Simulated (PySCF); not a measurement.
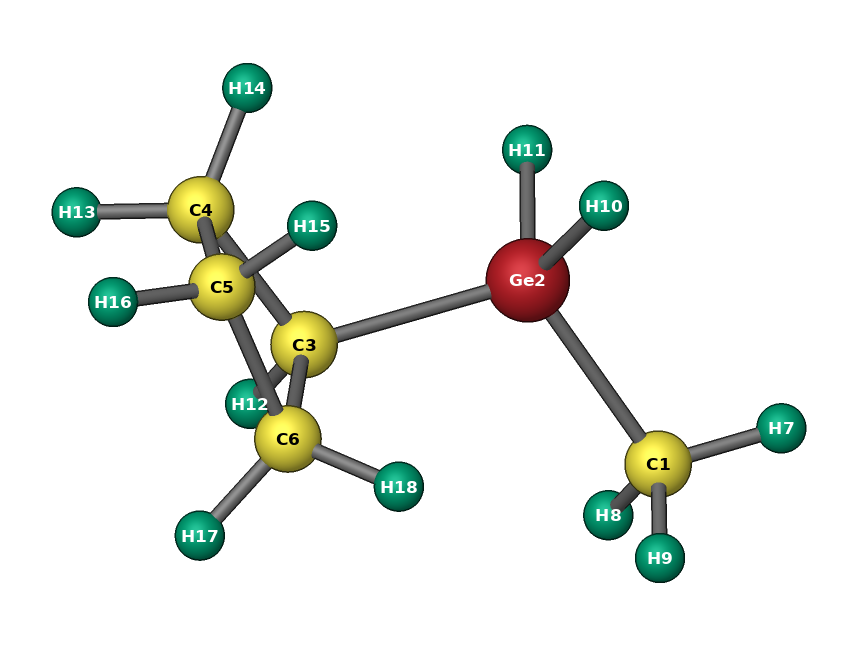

The questions are on Mulliken charges. The computed structure is the end point of a GFN2-xTB optimisation. No frequency run is at hand to confirm it as a minimum. Method: PBE0/pcSseg-1, gas phase (PySCF 2.14.0).

Give the Mulliken charges atom by atom.

| atom | value (e) |
| --- | --- |
| C1 | −0.55 |
| Ge2 | 0.42 |
| C3 | −0.56 |
| C4 | −0.14 |
| C5 | −0.22 |
| C6 | −0.15 |
| H7 | 0.14 |
| H8 | 0.14 |
| H9 | 0.13 |
| H10 | −0.02 |
| H11 | −0.02 |
| H12 | 0.13 |
| H13 | 0.12 |
| H14 | 0.12 |
| H15 | 0.12 |
| H16 | 0.12 |
| H17 | 0.12 |
| H18 | 0.12 |

Mulliken values depend strongly on the basis set and can even reverse the polarity of a bond. The geometry is semi-empirical. Around Ge such bond lengths and angles can be off by a tenth of an ångström or more and by several degrees, and values that hang on the shape move with them.

The PBE0/pcSseg-1 NMR shielding run behind this (18 atoms in its input) needed 46 s (wall time) on one thread of Intel Xeon Platinum 8488C, with a peak memory of 0.76 GiB. The host was shared with other jobs, which can slow a run.
